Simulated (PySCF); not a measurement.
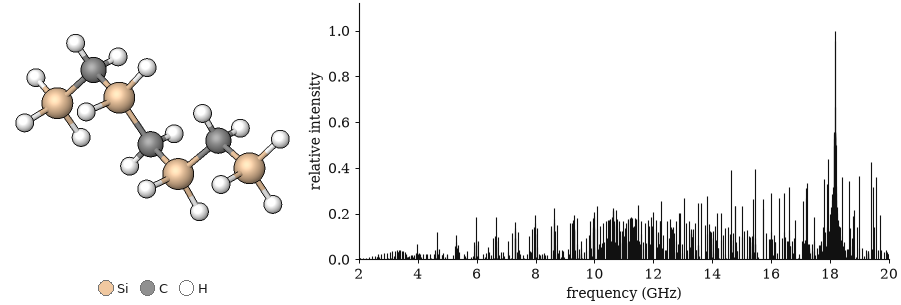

C₃H₁₆Si₄, SMILES [SiH3]C[SiH2]C[SiH2]C[SiH3]. Simulated rotational absorption lines between 2 and 20 GHz at 3 K: rigid rotor with the equilibrium constants and dipole of one optimised conformer (PBE0-D3(BJ)/def2-SVP, PySCF 2.14.0), commonest isotopes; no centrifugal distortion, hyperfine structure, internal rotation or nuclear-spin weights; lines within 1 MHz of each other are summed.

Question: What are the rotational constants, and what kind of rotor is it?

Answer: Rotational constants A, B, C = 3.966, 0.3402, 0.3242 GHz; Ray's κ = −0.99, a near-prolate asymmetric top.

Question: Which dipole components drive the lines?

Answer:
|μa|, |μb|, |μc| = 0.98, 0.81, 1.22 D; c-type lines carry 46 % of the intensity in this range.

Caveats: coarse grid, loose stop and no frequency check, small forces are noise and the end may be a saddle.

Timing: the PBE0-D3(BJ)/def2-SVP geometry optimisation behind this (23 atoms in its input) took 3.1 min of wall time on one thread of Arm Neoverse V2, with a peak memory of 0.89 GiB. The host was shared with other jobs.
